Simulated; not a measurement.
# 1T-HfSSe monolayer in a perpendicular field, part 3 of 3

Wanted: the out-of-plane response of the 1T-HfSSe monolayer. A positive field points along +c.

Plane-wave DFT, PBE-D3(BJ), built-in PAW (the session's first sound run).

So far. Step 7 (Single point, field 0.25 V/Å): The dipole is 0.0810 e·Å, and the gap 0.740 eV. Step 8 (Atoms held, field -0.25 V/Å): The dipole is -0.0795 e·Å, and the gap 0.715 eV.

## 9. Response, atoms held

This step: plane-wave DFT, PBE-D3(BJ), built-in PAW; response to a field along the normal, atoms held.

The dipoles give the slope, and the difference of two potentials shows where the field is screened.

This step gave:

* equivalent conductor thickness p/(ε₀AE): 4.967 Å
* distance between the outer atoms: 3.037 Å

Table of dipole of the cell by applied field:

```tsv
applied field (V/Å)	dipole of the cell (e·Å)
-0.250	-0.0795
-0.030	-0.00887
0.000	7.6e-4
0.030	0.0104
0.150	0.0489
0.250	0.0810
```

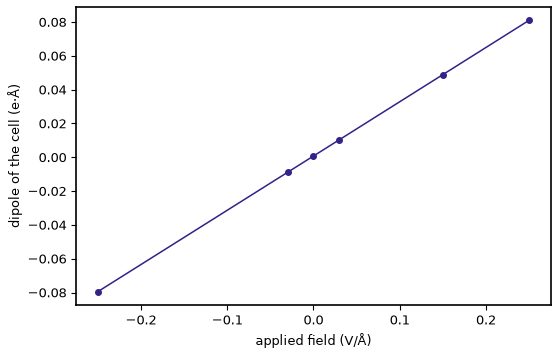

Dipole of the cell against applied field.

Local field over the applied field, running mean. From the potentials at -0.03 and 0.03 V/Å; running mean over 2.5 Å. The local field over applied field by z:

```tsv
z (Å)	local field over applied field
5	0.996
6	0.969
7	0.810
8	0.472
9	0.157
10	0.0600
11	0.0707
12	0.191
13	0.504
14	0.834
15	0.976
16	0.998
```

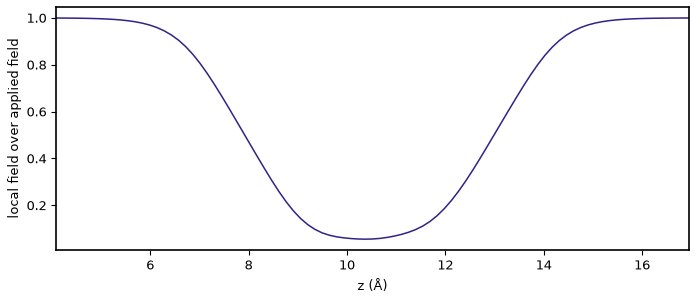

Local field over applied field, plotted against z.

Electrons, planar mean, per unit field. Table of induced electron density by z:

```tsv
z (Å)	induced electron density (e/Å³ per V/Å)
5	1.5e-5
6	1.4e-4
7	0.00108
8	0.00367
9	6.5e-4
10	-8.0e-4
11	4.6e-4
12	-5.9e-4
13	-0.00371
14	-9.1e-4
15	-1.1e-4
16	-9.7e-6
```

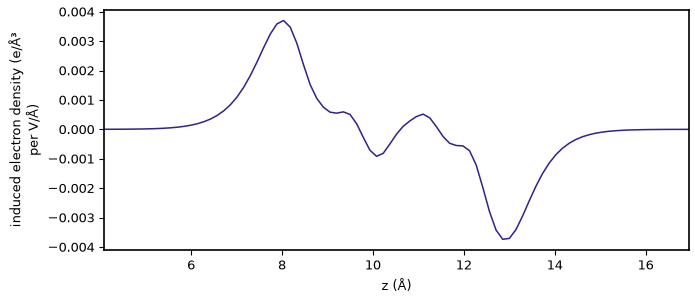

Induced electron density against z.

The smaller of the gaps on the path and on the k-mesh, counted as 0 under 0.03 eV. Gap against applied field:

```tsv
applied field (V/Å)	gap (eV)
-0.250	0.715
-0.030	0.726
0.000	0.727
0.030	0.729
0.150	0.735
0.250	0.741
```

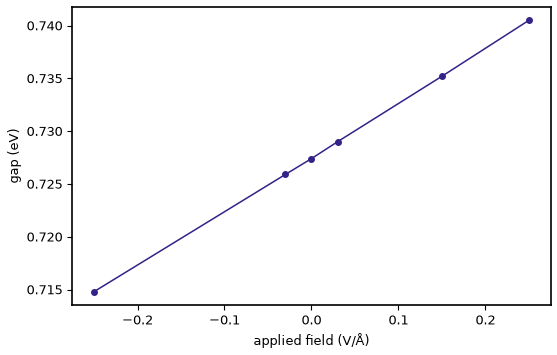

Gap, plotted against applied field.

By hand: between -0.03 and 0.03 V/Å the dipole changes by 0.01926 e·Å, a slope of 0.3209 e·Å²/V. A perfect conductor of thickness t has p = ε₀AEt, so t = 180.95 × 0.3209 / 11.693 = 4.97 Å (e/ε₀ = 180.95 V·Å, A in Å²).

The induced dipole is that of a conductor 4.97 Å thick.

## 10. With spin-orbit coupling, k-mesh 12×12×1

This step: plane-wave DFT, PBE, fully relativistic PAW with spin-orbit coupling.

Heavy atoms split their bands by spin-orbit coupling, so this run uses fully relativistic files and two-component states.

input.yaml

```yaml
crystal:
  lattice:
    - [3.6745319961, 0.0, 0.0]
    - [-1.837265998, 3.1822380556, 0.0]
    - [0.0, 0.0, 21.0368848349]
  atoms:
    - { symbol: Se, position: [0.6666666667, 0.3333333333, 0.4278199967] }
    - { symbol: Hf, position: [0.0, 0.0, 0.5055679136] }
    - { symbol: S, position: [0.3333333333, 0.6666666667, 0.5721800033] }
kpoints:
  mp_grid: { grid: [12, 12, 1] }
  band_path: { path: [[0, 0, 0], [0.12, 0, 0]], npoints: 24 }
hamiltonian:
  xc: pbe
  pseudopotentials: { kind: paw_fr }
magnetization:
  noncollinear: true
  spin_orbit: true
scf:
  occupations: { method: fermi_dirac, width: 0.02585 }
  convergence: { dr2_threshold: 1.0e-09 }
efield:
  axis: 3
  dipole_correction: true
  ramp_position: 0.97
  ramp_width: 0.06
  amplitude: 0
output:
  write_potential: true
  write_density: true
  volumetric_format: npy
```

Started as:

```
$ dft run input.yaml --threads 4 --pin off --max-ram 6144MiB --backend cpu --events-out ev --progress --plain --runs-dir out
```

Numbers of over 12 decimals in the logs are rounded to 6 here.

The log of the run:

```text
[...]
non-collinear run that drives no moment, with spin-orbit: no starting moment large enough to seed its density (crystal.atoms[].spin), no starting occupations that ask for one, no magnetisation constraint and no magnetic field, so the semilocal B_xc is pinned to zero
Crystal: 3 atoms, lattice volume = 245.989 Å³
Basis set: ecut = 420 eV, 4799 PW (Γ)
Bands: 58, of which v1, the nominal top of the filled ones, is band 48 counted from 1 (47 counted from 0)
Symmetry: 6 space group operations + 6 with time reversal
[...]
k-points: 19 of 144 (time reversal used)
Projection manifold: j_resolved (fully-relativistic pseudo-atomic orbitals)
[...]
SCF iter   1: F=—  HF=-22116.379293 eV  |F-HF|=—  |Δ(HF+E_count)|=         —  Δρ=2.56e-2  dr2=2.54e0  dr2_m=0.00e0 (ungated)  ethr=3.10e-3  |M|=0.00e0 ∫|m|=0.00e0 μB  |m|>n=0.0e0 m-floor=0.0e0 τ_xc=0.0e0  β_m=0.30  p=0.000 e·Å  D=4.30e-7 V/Å  ΔV_dip=-0.00 eV  dr2_dipole=4.91e-4  V_vac-E_F(+/−)=6.27/6.27 eV  ⟨swp⟩=9.0  Hψ=5626  notcnv=0
[...]
spin=Noncollinear: Resta preconditioning applied to the charge; magnetization (m_x, m_y, m_z) channels mix plain (no charge-response kernel on spin).
SCF iter   2: F=—  HF=-22115.814625 eV  |F-HF|=—  |Δ(HF+E_count)|=   5.65e-1  Δρ=1.44e-2  dr2=6.60e-1  dr2_m=0.00e0 (ungated)  ethr=3.10e-3  |M|=0.00e0 ∫|m|=0.00e0 μB  |m|>n=0.0e0 m-floor=0.0e0 τ_xc=0.0e0  β_m=0.43  p=0.005 e·Å  D=3.60e-3 V/Å  ΔV_dip=-0.08 eV  dr2_dipole=3.40e-4  V_vac-E_F(+/−)=6.05/6.13 eV  ⟨swp⟩=2.9  Hψ=1678  notcnv=0  defer=78
[...]
SCF iter  12: F=-22115.663482 eV  HF=-22115.663482 eV  |F-HF|=3.67e-10  |Δ(HF+E_count)|=  2.80e-10  Δρ=2.80e-7  dr2=3.57e-10  dr2_m=0.00e0 (ungated)  ethr=2.08e-12  |M|=0.00e0 ∫|m|=0.00e0 μB  |m|>n=0.0e0 m-floor=0.0e0 τ_xc=0.0e0  p=0.000 e·Å  D=1.29e-4 V/Å  ΔV_dip=-0.00 eV  dr2_dipole=7.92e-13  V_vac-E_F(+/−)=5.29/5.30 eV  ⟨swp⟩=13.6  Hψ=3820  notcnv=0
SCF 1 converged in 12 iterations: F = -22115.663482 eV  dr2 = 3.57e-10
[...]
SCF converged after 12 iterations
Magnetization: |M| = 0.0000 μB,  M = (+0.0000, +0.0000, +0.0000) μB
Absolute magnetization: 0.0000 μB (∫|m|)
  site 0: m = (+0.0000, +0.0000, +0.0000) μB, |m| = 0.0000 μB  (R = 1.10 Å)
  site 1: m = (+0.0000, +0.0000, +0.0000) μB, |m| = 0.0000 μB  (R = 1.05 Å)
  site 2: m = (+0.0000, +0.0000, +0.0000) μB, |m| = 0.0000 μB  (R = 1.05 Å)
Free energy (F): -22115.663482 eV
[...]
Internal energy: -22115.663482 eV  (E = F + TS)
E sigma→0 (E₀):  -22115.663482 eV
Entropy (-TS):   -0.000000 eV (-0.000 meV/atom)
Fermi energy:    -0.750654 eV
Dipole field:    D = 0.000130 V/Å  (p = 0.000177 e·Å, saw-weighted, corrected)
Work function:   Φ+ = 5.2936 eV   Φ− = 5.2964 eV
[...]
--- Band table (eV; the first three rows and the last of 19) ---
  k-point 0: bands = [... 44 lower, -1.2920, -1.2920, -1.0317, -1.0317, 0.4008, 0.4008, 0.4458, 0.4458, ... 6 higher]
  k-point 1: bands = [... 44 lower, -1.8014, -1.7038, -1.3719, -1.3443, 0.4407, 0.4596, 0.6960, 0.6974, ... 6 higher]
  k-point 2: bands = [... 44 lower, -2.1481, -1.9972, -1.7745, -1.7275, 0.2609, 0.2836, 1.1965, 1.1972, ... 6 higher]
  k-point 18: bands = [... 44 lower, -3.4311, -3.3155, -3.3068, -3.2626, 1.1786, 1.1809, 1.6158, 1.8833, ... 6 higher]
```

Run time: 32 s. Hardware: 4 threads of Intel Xeon Platinum 8175M at 2.50GHz (Skylake/Cascade Lake), shared host; peak memory 1.7 GiB; 2.1 min of CPU time.

This step gave:

- dipole along the normal: 1.77e-4 e·Å
- gap along the path: 1.419 eV
- smallest direct gap along the path: 1.433 eV
- gap, the smaller of path and mesh: 0.5989 eV

The electronic bands at the labelled points (eV, zero at the Fermi level of the run, which the smearing sets inside the gap):

```tsv
point	band 45	band 46	band 47	band 48	band 49	band 50	band 51	band 52
Γ	-0.54	-0.54	-0.28	-0.28	1.15	1.15	1.20	1.20
end	-1.47	-1.20	-0.81	-0.77	1.14	1.16	1.66	1.66
```

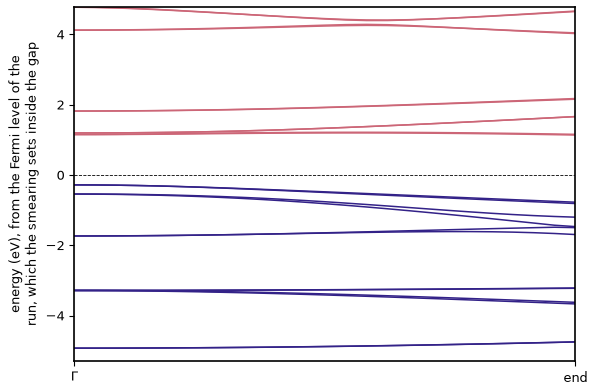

Electronic bands along the path; lines of filled and empty bands in two colours.

The gap is 0.60 eV. The band edges sampled here don't span that gap, so no ionisation energy or affinity is read off.

## 11. Spin splitting near the zone centre, field 0

This step: plane-wave DFT, PBE, fully relativistic PAW with spin-orbit coupling; spin splitting near the zone centre.

Levels that meet at the zone centre are followed outwards; a split that grows in proportion to k gives the Rashba parameter as ΔE/2k.

This step gave:

```
largest split over 2k that stays linear in k : 0.1148 eV Å
```

Groups of levels that meet at the zone centre and whose split, tested at two k, grows in proportion to k or stays under 1 meV; groups that fail this test are left out. Spin splitting, by row:

```tsv
level at the first point (eV from the Fermi level)	states	split at k = 0.030 1/A (eV)	split over 2k (eV Å)
1.151	2	0.0068	0.1148
1.821	2	0.0021	0.03545
```

## 12. With spin-orbit coupling, k-mesh 12×12×1, field 0.3 V/Å

This step: plane-wave DFT, PBE, fully relativistic PAW with spin-orbit coupling.

The same in a field along the normal.

input.yaml: that of step 10 with these lines changed.

```diff
@@ -26,3 +26,3 @@
   ramp_width: 0.06
-  amplitude: 0
+  amplitude: 0.3
 output:
```

The log of the run:

```text
[...]
Crystal: 3 atoms, lattice volume = 245.989 Å³
Basis set: ecut = 420 eV, 4799 PW (Γ)
Bands: 58, of which v1, the nominal top of the filled ones, is band 48 counted from 1 (47 counted from 0)
Symmetry: 6 space group operations + 6 with time reversal
[...]
k-points: 19 of 144 (time reversal used)
[...]
k-point 1: bands = [... 44 lower, -1.8278, -1.7333, -1.3979, -1.3712, 0.4230, 0.4444, 0.6789, 0.6802, ... 6 higher]
  k-point 2: bands = [... 44 lower, -2.1770, -2.0274, -1.8023, -1.7563, 0.2443, 0.2697, 1.1785, 1.1789, ... 6 higher]
  k-point 18: bands = [... 44 lower, -3.4531, -3.3638, -3.3385, -3.3169, 1.1656, 1.1685, 1.5894, 1.8599, ... 6 higher]
[key lines of the parts left out:]
SCF converged after 12 iterations
Magnetization: |M| = 0.0000 μB,  M = (+0.0000, +0.0000, +0.0000) μB
Free energy (F): -22115.677984 eV
Fermi energy:    -0.769292 eV
Dipole field:    D = 0.071014 V/Å  (p = 0.096538 e·Å, saw-weighted, corrected)
```

It took 33 s on 4 threads; peak memory 1.7 GiB.

This step gave:

- dipole along the normal: 0.09654 e·Å
- gap along the path: 1.427 eV
- smallest direct gap along the path: 1.443 eV
- gap, the smaller of path and mesh: 0.6139 eV

The dipole is 0.0965 e·Å, and the gap 0.614 eV.

## 13. Spin splitting near the zone centre, field 0.3 V/Å

This step: plane-wave DFT, PBE, fully relativistic PAW with spin-orbit coupling; spin splitting near the zone centre.

Numbers from this step:

| Item | Value |
| --- | --- |
| largest split over 2k that stays linear in k | 0.1266 eV Å |

## 14. Varying the input

This step: plane-wave DFT, PBE-D3(BJ), built-in PAW.

A run with a changed input: it repeats the earlier run at 0.03 V/Å with efield.dipole_correction from true to false.

input.yaml, the sections that differ from step 12:

```yaml
kpoints:
  mp_grid: { grid: [18, 18, 1] }
  band_path:
    path: [[0, 0, 0], [0.5, 0, 0], [0.33333333, 0.33333333, 0], [0, 0, 0]]
    npoints: 16
hamiltonian:
  xc: pbe
  dispersion: d3bj
scf:
  occupations: { method: fermi_dirac, width: 0.02585 }
  convergence: { dr2_threshold: 1.0e-10 }
efield:
  axis: 3
  dipole_correction: false
  ramp_position: 0.97
  ramp_width: 0.06
  amplitude: 0.03
# crystal, output: as in step 12
# magnetization: removed
```

The log of the run:

```text
[...]
Crystal: 3 atoms, lattice volume = 245.989 Å³
Basis set: ecut = 420 eV, 4799 PW (Γ)
Bands: 29, of which v1, the nominal top of the filled ones, is band 24 counted from 1 (23 counted from 0)
Symmetry: 6 space group operations
[...]
k-points: 37 of 324 (time reversal used)
[...]
SCF iter   1: F=—  HF=-22097.592850 eV  |F-HF|=—  |Δ(HF+E_count)|=         —  Δρ=1.43e-3  dr2=4.35e-2  ethr=1.77e-3  p=-0.012 e·Å  V_vac-E_F(+/−)=5.61/5.02 eV  ⟨swp⟩=7.9  Hψ=4984  notcnv=0
[...]
SCF iter  10: F=-22097.588856 eV  HF=-22097.588856 eV  |F-HF|=4.37e-11  |Δ(HF+E_count)|=   1.21e-9  Δρ=1.71e-7  dr2=4.55e-11  ethr=1.00e-12  p=0.014 e·Å  V_vac-E_F(+/−)=5.63/5.08 eV  ⟨swp⟩=7.3  Hψ=4177  notcnv=0
SCF 1 converged in 10 iterations: F = -22097.588856 eV  dr2 = 4.55e-11
[...]
SCF converged after 10 iterations
Free energy (F): -22097.588856 eV
[...]
Internal energy: -22097.588856 eV  (E = F + TS)
E sigma→0 (E₀):  -22097.588856 eV
Entropy (-TS):   -0.000000 eV (-0.000 meV/atom)
Fermi energy:    -0.821293 eV
Dipole field:    D = 0.009999 V/Å  (p = 0.013593 e·Å, saw-weighted)
Work function:   not extracted (applied field tilts the vacuum); planar V_es + V_field profile in the machine report
[...]
--- Band table (eV; the first three rows and the last of 37) ---
  k-point 0: bands = [... 20 lower, -4.0398, -2.4646, -1.1720, -1.1720, 0.4289, 0.4289, 1.0047, 3.3584, ... 1 higher]
  k-point 1: bands = [... 20 lower, -4.0244, -2.3819, -1.4615, -1.2849, 0.4614, 0.5612, 1.0960, 3.4748, ... 1 higher]
  k-point 2: bands = [... 20 lower, -3.9830, -2.2803, -2.0280, -1.5349, 0.4131, 0.8654, 1.3242, 3.3116, ... 1 higher]
  k-point 36: bands = [... 20 lower, -4.7628, -3.4925, -3.3822, -3.2943, 1.1848, 1.7293, 1.9805, 4.0435, ... 1 higher]
```

Run time: 10 s. Hardware: 4 threads; peak memory 0.72 GiB.

```tsv
quantity	this run	earlier run	difference
dipole along the normal (e·Å)	0.01359	0.01038	0.0032
gap along the path (eV)	0.7295	0.7290	5.2e-4
smallest direct gap along the path (eV)	1.601	1.601	3.3e-4
```

With the dipole correction off, the periodic images add a field of their own to the typed one.

What moves beyond 0.01 in its unit (for the dipole 0.5 % and 5e-5 e·Å): dipole along the normal (+0.00321 e·Å).

These numbers are not those of the isolated slab.

## 15. Outcome

```
gap without field                                       : 0.727 eV
ionisation energy, upper face                           : 5.71 eV
electron affinity, upper face                           : 4.98 eV
equivalent conductor thickness, atoms held              : 4.97 Å
largest split over 2k that stays linear in k at 0 V/Å   : 0.115 eV Å
largest split over 2k that stays linear in k at 0.3 V/Å : 0.127 eV Å
```

The induced dipole equals that of a perfect conductor 4.97 Å thick, while the outer atoms lie 3.04 Å apart; an out-of-plane ε follows only once a thickness t is chosen, by 1 − 1/ε = 4.97 Å / t. The gap goes from 0.73 eV to 0.71 eV at -0.25 V/Å. Semilocal functionals give gaps that are too small, and excitons are not included. The field series itself is without spin-orbit coupling.

[Logs are printed without paths, hosts, clocks, repeated set-up lines and the standing remarks that a program may print on its own settings, such as how far it seeks lower states.]

[Hosts, paths, dates, database ids (printed as entryN), source tags and the programs' standing remarks are cut or masked in the printed files.]

[Maps of the electrostatic potential energy from the program leave out the sawtooth potential of an applied field or a dipole correction, so their vacuum need not be flat; planar profiles and work functions include it.]
